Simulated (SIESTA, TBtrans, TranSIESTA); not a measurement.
# Au chain with one bond drawn out by 0.3 Å: electron transport, first of a series, part 3 of 3

Aim: the trend of the conductance over a series that starts from Au chain with one bond drawn out by 0.3 Å. The current runs along the third cell vector; the first and last atoms are layers of the leads.

SIESTA 5.4.2, TranSIESTA 5.4.2 and TBtrans 5.4.2; PBE, numerical atomic orbitals (DZP), PseudoDojo norm-conserving files converted to PSML; Green functions with half-infinite leads (the session's first sound run).

So far, conductance (G₀): step 4 (T(E) at 0 V, case stretch 0.3 Å) 1.51; step 6 (another cell, case stretch 0.7 Å) 0.957; step 8 (another cell, case stretch 1.2 Å) 0.461; step 10 (another cell, case stretch 1.8 Å) 0.174. Also open channels of the lead: 1.000 in steps 4, 6 and 8.

## 11. The junction at zero bias, case stretch 2.5 Å

This step: PBE, numerical atomic orbitals (DZP), PseudoDojo norm-conserving files converted to PSML; open system by non-equilibrium Green functions (TranSIESTA 5.4.2).

Changed here: stretch 2.5 Å.

DEV.fdf reads:

```
SystemLabel DEV
NumberOfAtoms 10
NumberOfSpecies 1
%block ChemicalSpeciesLabel
  1 79 Au
%endblock ChemicalSpeciesLabel
LatticeConstant 1.0 Ang
%block LatticeVectors
  9.000000 0.000000 0.000000
  0.000000 9.000000 0.000000
  0.000000 0.000000 28.500000
%endblock LatticeVectors
AtomicCoordinatesFormat Ang
%block AtomicCoordinatesAndAtomicSpecies
  4.500000 4.500000 1.300000 1
  4.500000 4.500000 3.900000 1
  4.500000 4.500000 6.500000 1
  4.500000 4.500000 9.100000 1
  4.500000 4.500000 11.700000 1
  4.500000 4.500000 16.800000 1
  4.500000 4.500000 19.400000 1
  4.500000 4.500000 22.000000 1
  4.500000 4.500000 24.600000 1
  4.500000 4.500000 27.200000 1
%endblock AtomicCoordinatesAndAtomicSpecies
XC.Functional GGA
XC.Authors PBE
PAO.BasisSize DZP
PAO.EnergyShift 0.01 Ry
PAO.SplitNorm 0.15
Mesh.Cutoff 300 Ry
ElectronicTemperature 300 K
Spin non-polarized
MaxSCFIterations 200
SCF.MustConverge true
SCF.DM.Tolerance 0.002
SCF.H.Tolerance 0.03 eV
TS.SCF.DM.Tolerance 0.0001
TS.SCF.H.Tolerance 2.205e-04 Ry
SCF.Mixer.Method Pulay
SCF.Mixer.Weight 0.1
SCF.Mixer.History 10
WriteMullikenPop 1
%block kgrid.MonkhorstPack
  1 0 0 0.0
  0 1 0 0.0
  0 0 6 0.0
%endblock kgrid.MonkhorstPack
%block TS.Elecs
  Left
  Right
%endblock TS.Elecs
%block TS.Elec.Left
  HS ELEC.TSHS
  DM-init bulk
  chemical-potential Left
  semi-inf-direction -A3
  electrode-position 1
  bulk true
  Eta 0.0001 eV
  Out-of-core true
  tbt.Out-of-core false
%endblock TS.Elec.Left
%block TS.Elec.Right
  HS ELEC.TSHS
  DM-init bulk
  chemical-potential Right
  semi-inf-direction +A3
  electrode-position end -1
  bulk true
  Eta 0.0001 eV
  Out-of-core true
  tbt.Out-of-core false
%endblock TS.Elec.Right
%block TS.ChemPots
  Left
  Right
%endblock TS.ChemPots
%block TS.ChemPot.Left
  mu V/2
  contour.eq
    begin
      C-Left
      T-Left
    end
%endblock TS.ChemPot.Left
%block TS.Contour.C-Left
  part circle
  from -130.0 eV + V/2 to -10 kT + V/2
  points 40
  method g-legendre
%endblock TS.Contour.C-Left
%block TS.Contour.T-Left
  part tail
  from prev to inf
  points 10
  method g-fermi
%endblock TS.Contour.T-Left
%block TS.ChemPot.Right
  mu -V/2
  contour.eq
    begin
      C-Right
      T-Right
    end
%endblock TS.ChemPot.Right
%block TS.Contour.C-Right
  part circle
  from -130.0 eV - V/2 to -10 kT - V/2
  points 40
  method g-legendre
%endblock TS.Contour.C-Right
%block TS.Contour.T-Right
  part tail
  from prev to inf
  points 10
  method g-fermi
%endblock TS.Contour.T-Right
TS.Elecs.Neglect.Principal true
TS.Contours.Eq.Pole 2.5 eV
%block TS.Contours.nEq
  neq
%endblock TS.Contours.nEq
%block TS.Contour.nEq.neq
  part line
  from -|V|/2 - 5 kT to |V|/2 + 5 kT
  delta 0.02 eV
  method mid-rule
%endblock TS.Contour.nEq.neq
SaveElectrostaticPotential true
DM.UseSaveDM true
SolutionMethod transiesta
TS.Voltage 0 eV
TS.SCF.dQ.Converge false
TS.Contours.nEq.Eta 0.005 eV
```

Launch:

```sh
$ OMP_NUM_THREADS=1 mpirun -n 2 siesta DEV.fdf > s4.scf0.out
```

Log:

```text
[...]
initatomlists: Number of atoms, orbitals, and projectors:     10   190   250
siesta: k-grid: Number of k-points = 4
ts: Voltage                                         =    0.0000 Volts
Attempting to read DM, EDM from TSDE file... Failed...
Attempting to read DM from file... Failed...
InitMesh: MESH = 96 x 96 x 300 = 2764800
[...]
iscf     Eharris(eV)        E_KS(eV)     FreeEng(eV)     dDmax    Ef(eV) dHmax(eV)
[...]
ts-scf:   10   -47680.323833   -47680.202687   -47680.202687  0.008285 -5.240182  0.071121
[...]
ts-q:    75.599    56.557     0.411    56.557     0.411 -0.229E-01
ts-scf:   13   -47680.156243   -47680.155672   -47680.155672  0.000052 -5.240182  0.002565
[...]
SCF Convergence by DM+H criterion
max |DM_out - DM_in|         :     0.0000523832
max |H_out - H_in|      (eV) :     0.0025648175
     Q(TS) - Q(dev)          :    -0.0228938638
SCF cycle converged after 13 iterations
Total charge                  [Q]  :    189.97711
Excess charge                [dQ]  : -2.28939E-02
siesta:         Total =  -40287.637492
siesta:         Fermi =      -5.240182
dhscf: Vacuum level (max, mean) =    0.104839   -0.015014 eV
Job completed
```

Wall time 37 s (2 MPI ranks of Arm Neoverse V1, shared host); peak memory 0.67 GiB.

The open region is not held to a fixed charge; it ends 0.023 electron under neutrality, which is small.

## 12. T(E) at 0 V, case stretch 2.5 Å

This step: PBE, numerical atomic orbitals (DZP), PseudoDojo norm-conserving files converted to PSML; open system by non-equilibrium Green functions (TBtrans 5.4.2).

TBT.fdf reads:

```
TS.Voltage 0 eV
%block TBT.k
  1 0 0 0.0
  0 1 0 0.0
  0 0 1 0.0
%endblock TBT.k
%block TBT.Contour.line
  from -2.0125 eV to 2.0125 eV
  delta 0.025 eV
  method mid-rule
%endblock TBT.Contour.line
TBT.T.Bulk true
TBT.DOS.Gf true
TBT.T.Eig 3
TBT.Elecs.Eta 0.0001 eV
TBT.DOS.A true
TBT.Current.Orb true
%include DEV.fdf
```

Launch:

```sh
$ OMP_NUM_THREADS=1 mpirun -n 2 tbtrans TBT.fdf > s4.tbt0.out
```

Log:

```text
[set-up: chosen lines alone; mixer, timer, moment and ruler lines and repeats of a warning are left out throughout]
                           *  WELCOME TO TBtrans  *
reinit: Reading from file TBT.fdf
reinit: System Label: DEV
tbt: Number of transport k-points = 1
tbt: Electronic temperature (reference)             =  300.0000 K
tbt: No applied bias
tbt:           >> Electrodes <<
tbt: >> Left
tbt:   Chemical shift                               =    0.000000 eV
tbt:   Electronic temperature                       =  300.000000 K
[...]
tbt:   Chemical shift                               =    0.000000 eV
tbt:   Electronic temperature                       =  300.000000 K
tbt:   Electrode self-energy imaginary Eta          =  0.1000E-03 eV
ts:              >> TBtrans contour <<
 Left principal cell is perfect!
 Right principal cell is perfect!
Region (4): [A]-device
  [ 4 -- 7 ]
  [ 1 -- 3 ]
  [ 4 -- 5 ]
  [ 8 -- 10 ]
  [ 6 -- 7 ]
Region (4): [TRI] device region
tbt: [memory] sum of electrode and sparse: 576.594 kB
tbt: Estimated file size of DEV.TBT.nc: 2.032 MB
[...]
Currents (ensure entire Fermi function window):
Left -> Right, V [V] / I [A]:  0.00000     V /  0.00000     A
Left -> Right, V [V] / P [W]:  0.00000     V /  0.00000     W
```

Elapsed: 2.5 s, on 2 MPI ranks; peak memory 0.2 GiB.

One spin. Table of transmission by energy, zero at the Fermi level:

| energy (eV) | transmission |
| --- | --- |
| -2.0000 | 5.5e-4 |
| -1.7500 | 5.7e-4 |
| -1.5000 | 5.1e-4 |
| -1.2500 | 3.6e-4 |
| -1.0000 | 5.5e-4 |
| -0.7500 | 0.00778 |
| -0.5000 | 0.0325 |
| -0.2500 | 0.0394 |
| -0.1250 | 0.0934 |
| 0.0000 | 0.0325 |
| 0.2500 | 0.0265 |
| 0.5000 | 0.0239 |
| 0.7500 | 0.0228 |
| 1.0000 | 0.0226 |
| 1.2500 | 0.0230 |
| 1.5000 | 0.0240 |
| 1.7500 | 0.0255 |
| 2.0000 | 0.0276 |

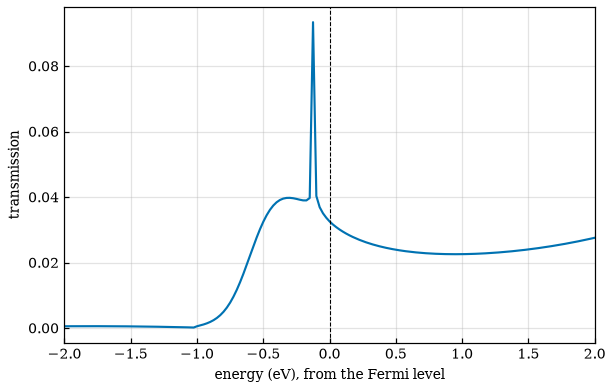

Transmission, plotted against energy.

The conductance is 0.0333 G0, 0.022 times that of the case stretch 0.3 Å. The thermopower is positive, since T(E) falls through the Fermi level.

## 13. The junction at zero bias, box 9 × 9 × 29.2 Å, case stretch 3.2 Å

This step: PBE, numerical atomic orbitals (DZP), PseudoDojo norm-conserving files converted to PSML; open system by non-equilibrium Green functions (TranSIESTA 5.4.2).

Changed here: stretch 3.2 Å.

Edit DEV.fdf of step 11 so:

```diff
@@ -10,3 +10,3 @@
   0.000000 9.000000 0.000000
-  0.000000 0.000000 28.500000
+  0.000000 0.000000 29.200000
 %endblock LatticeVectors
@@ -19,7 +19,7 @@
   4.500000 4.500000 11.700000 1
-  4.500000 4.500000 16.800000 1
-  4.500000 4.500000 19.400000 1
-  4.500000 4.500000 22.000000 1
-  4.500000 4.500000 24.600000 1
-  4.500000 4.500000 27.200000 1
+  4.500000 4.500000 17.500000 1
+  4.500000 4.500000 20.100000 1
+  4.500000 4.500000 22.700000 1
+  4.500000 4.500000 25.300000 1
+  4.500000 4.500000 27.900000 1
 %endblock AtomicCoordinatesAndAtomicSpecies
```

Launch:

```sh
$ OMP_NUM_THREADS=1 mpirun -n 2 siesta DEV.fdf > s5.scf0.out
```

Log:

```text
[...]
initatomlists: Number of atoms, orbitals, and projectors:     10   190   250
siesta: k-grid: Number of k-points = 4
ts: Voltage                                         =    0.0000 Volts
Attempting to read DM, EDM from TSDE file... Failed...
Attempting to read DM from file... Failed...
InitMesh: MESH = 96 x 96 x 320 = 2949120
[...]
iscf     Eharris(eV)        E_KS(eV)     FreeEng(eV)     dDmax    Ef(eV) dHmax(eV)
[...]
ts-scf:   10   -47680.332143   -47680.192569   -47680.192569  0.009035 -5.234907  0.061570
[...]
ts-q:    75.599    56.557     0.410    56.557     0.410 -0.241E-01
ts-scf:   13   -47680.151303   -47680.150950   -47680.150950  0.000012 -5.234907  0.002522
[...]
SCF Convergence by DM+H criterion
max |DM_out - DM_in|         :     0.0000123633
max |H_out - H_in|      (eV) :     0.0025218544
     Q(TS) - Q(dev)          :    -0.0240873275
SCF cycle converged after 13 iterations
Total charge                  [Q]  :    189.97591
Excess charge                [dQ]  : -2.40873E-02
siesta:         Total =  -40287.632771
siesta:         Fermi =      -5.234907
dhscf: Vacuum level (max, mean) =    0.104842   -0.036988 eV
Job completed
```

It took 42 s on 2 MPI ranks; peak memory 0.69 GiB.

The open region is not held to a fixed charge; it ends 0.024 electron under neutrality, which is small.

## 14. Transmission at zero bias, box 9 × 9 × 29.2 Å, case stretch 3.2 Å

This step: PBE, numerical atomic orbitals (DZP), PseudoDojo norm-conserving files converted to PSML; open system by non-equilibrium Green functions (TBtrans 5.4.2).

TBT.fdf is that of step 12.

Launch:

```sh
$ OMP_NUM_THREADS=1 mpirun -n 2 tbtrans TBT.fdf > s5.tbt0.out
```

Log:

```text
[set-up: chosen lines alone; mixer, timer, moment and ruler lines and repeats of a warning are left out throughout]
                           *  WELCOME TO TBtrans  *
reinit: Reading from file TBT.fdf
reinit: System Label: DEV
tbt: Number of transport k-points = 1
tbt: Electronic temperature (reference)             =  300.0000 K
tbt: No applied bias
tbt:           >> Electrodes <<
tbt: >> Left
tbt:   Chemical shift                               =    0.000000 eV
tbt:   Electronic temperature                       =  300.000000 K
[...]
tbt:   Chemical shift                               =    0.000000 eV
tbt:   Electronic temperature                       =  300.000000 K
tbt:   Electrode self-energy imaginary Eta          =  0.1000E-03 eV
ts:              >> TBtrans contour <<
 Left principal cell is perfect!
 Right principal cell is perfect!
Region (4): [A]-device
  [ 4 -- 7 ]
  [ 1 -- 3 ]
  [ 4 -- 5 ]
  [ 8 -- 10 ]
  [ 6 -- 7 ]
Region (4): [TRI] device region
tbt: [memory] sum of electrode and sparse: 571.719 kB
tbt: Estimated file size of DEV.TBT.nc: 1.973 MB
[...]
Currents (ensure entire Fermi function window):
Left -> Right, V [V] / I [A]:  0.00000     V /  0.00000     A
Left -> Right, V [V] / P [W]:  0.00000     V /  0.00000     W
```

It took 2.5 s on 2 MPI ranks; peak memory 0.21 GiB.

One spin. The transmission by energy, zero at the Fermi level:

| energy (eV) | transmission |
| --- | --- |
| -2.0000 | 3.1e-6 |
| -1.7500 | 3.2e-6 |
| -1.5000 | 2.8e-6 |
| -1.2500 | 1.7e-6 |
| -1.0000 | 8.3e-6 |
| -0.7500 | 2.6e-4 |
| -0.5000 | 9.1e-4 |
| -0.3750 | 0.00101 |
| -0.2500 | 9.3e-4 |
| 0.0000 | 7.3e-4 |
| 0.2500 | 5.7e-4 |
| 0.5000 | 4.9e-4 |
| 0.7500 | 4.6e-4 |
| 1.0000 | 4.6e-4 |
| 1.2500 | 4.7e-4 |
| 1.5000 | 4.9e-4 |
| 1.7500 | 5.3e-4 |
| 2.0000 | 5.8e-4 |

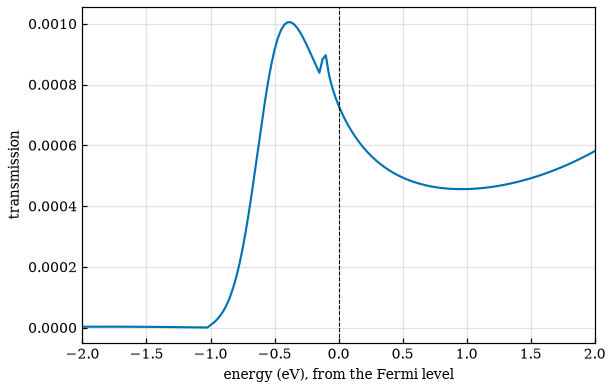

Transmission, plotted against energy.

The conductance is 7.4e-4 G0, 4.9e-4 times that of the case stretch 0.3 Å. The thermopower is positive, since T(E) falls through the Fermi level.

## 15. Side by side

The runs compared:

| case | conductance (G₀) | thermopower (μV/K) |
| --- | --- | --- |
| stretch 0.3 Å | 1.507 | 60.77 |
| stretch 0.7 Å | 0.9571 | 38.67 |
| stretch 1.2 Å | 0.4606 | 16.85 |
| stretch 1.8 Å | 0.1743 | 17.22 |
| stretch 2.5 Å | 0.03327 | 14.28 |
| stretch 3.2 Å | 7.37e-4 | 10.48 |

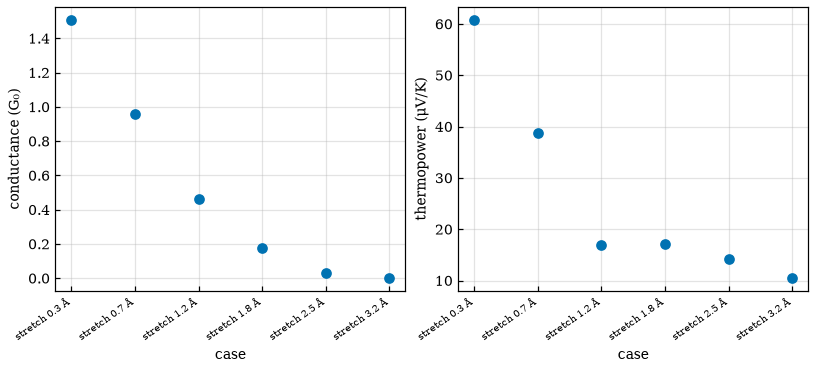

The series as plots.

The runs together. Transmission against energy, zero at the Fermi level:

| energy (eV) | stretch 0.3 Å | stretch 0.7 Å | stretch 1.2 Å | stretch 1.8 Å | stretch 2.5 Å | stretch 3.2 Å |
| --- | --- | --- | --- | --- | --- | --- |
| -2.000 | 1.76 | 0.547 | 0.138 | 0.0172 | 5.5e-4 | 3.1e-6 |
| -1.500 | 2.16 | 0.746 | 0.158 | 0.0171 | 5.1e-4 | 2.8e-6 |
| -1.000 | 2.56 | 0.780 | 0.141 | 0.0139 | 5.5e-4 | 8.3e-6 |
| -0.875 | 3.62 | 1.13 | 0.178 | 0.0251 | 0.00241 | 7.4e-5 |
| -0.500 | 3.11 | 1.29 | 0.431 | 0.136 | 0.0325 | 9.1e-4 |
| -0.150 | 3.42 | 1.81 | 0.840 | 0.303 | 0.0397 | 8.4e-4 |
| -0.125 | 2.82 | 1.65 | 0.925 | 0.820 | 0.0934 | 8.8e-4 |
| 0.000 | 0.947 | 0.743 | 0.420 | 0.166 | 0.0325 | 7.3e-4 |
| 0.500 | 0.963 | 0.786 | 0.454 | 0.160 | 0.0239 | 4.9e-4 |
| 1.000 | 0.969 | 0.807 | 0.482 | 0.167 | 0.0226 | 4.6e-4 |
| 1.500 | 0.972 | 0.827 | 0.514 | 0.182 | 0.0240 | 4.9e-4 |
| 2.000 | 0.977 | 0.851 | 0.556 | 0.206 | 0.0276 | 5.8e-4 |

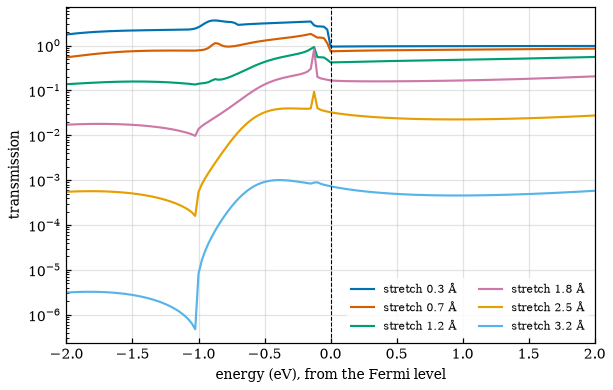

Transmission, plotted against energy.

## 16. The series

This step: conductance over a series of junctions (SIESTA post-processed).

The members are gathered to read the trend.

The conductance by stretch:

| stretch (Å) | conductance (G0 = 2e²/h, a cell) |
| --- | --- |
| 0.30 | 1.51 |
| 0.70 | 0.957 |
| 1.20 | 0.461 |
| 1.80 | 0.174 |
| 2.50 | 0.0333 |
| 3.20 | 7.4e-4 |

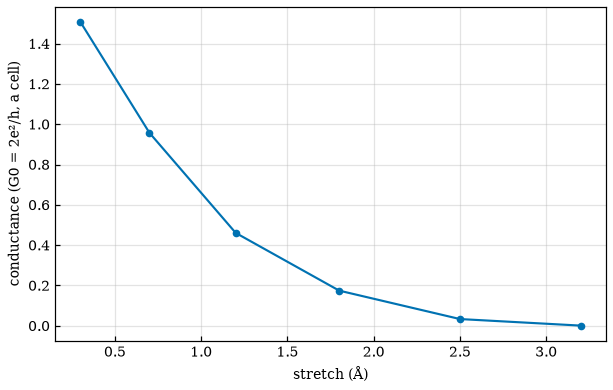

Conductance against stretch.

Table of thermopower by stretch:

| stretch (Å) | thermopower (μV/K) |
| --- | --- |
| 0.30 | 60.8 |
| 0.70 | 38.7 |
| 1.20 | 16.8 |
| 1.80 | 17.2 |
| 2.50 | 14.3 |
| 3.20 | 10.5 |

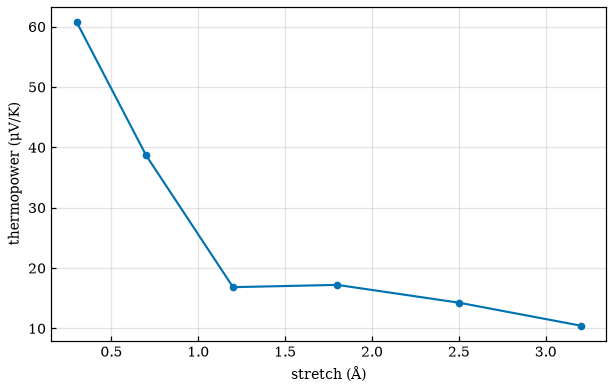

Thermopower, plotted against stretch.

## 17. What came out

```json
{
  "conductance, stretch 0.3 Å": "1.51 G₀",
  "conductance, stretch 3.2 Å": "7.4e-4 G₀"
}
```

The conductance goes from 1.51 to 7.4e-4 G0 as the stretch goes from 0.3 to 3.2 Å, falling at every step. In the case stretch 0.3 Å the junction passes 85 % of what the lead's channels allow (their thermal mean is 1.78). A band edge or a sharp feature lies within a few thermal energies of the Fermi level, so the conductance differs from T(E_F), and it and the thermopower move with small shifts of the levels. The geometry stands as built, unrelaxed; at zero bias the first case bears forces up to 0.95 eV/Å on atoms away from the electrode layers. The gap nears the reach of the confined orbitals, which cut the vacuum tails short, so tunnelling comes out too weak there. A band edge of the lead lies within 0.04 eV of the Fermi level in the cases stretch 0.3 Å, stretch 0.7 Å, stretch 1.2 Å, stretch 1.8 Å and stretch 2.5 Å, so small shifts move those values. The leads are evenly spaced chains of single atoms, an idealisation: real ones can dimerise or buckle, and some carry moments. Spin-orbit coupling is left out. Of the session's 19 records, 5 are not shown: repeated electrode runs and relaxations, cycles of the same form as earlier ones, some side tests of settings, or summaries that rest on unsound runs.

[Logs are printed without paths, hosts, clocks, repeated set-up lines and the standing remarks that a program may print on its own settings, such as how far it seeks lower states.]

[Hosts, paths, dates, database ids (printed as entryN), source tags and the programs' standing remarks are cut or masked in the printed files.]

[The hand estimate by Mott's formula is printed only where it lies within 25 % of the full integral.]
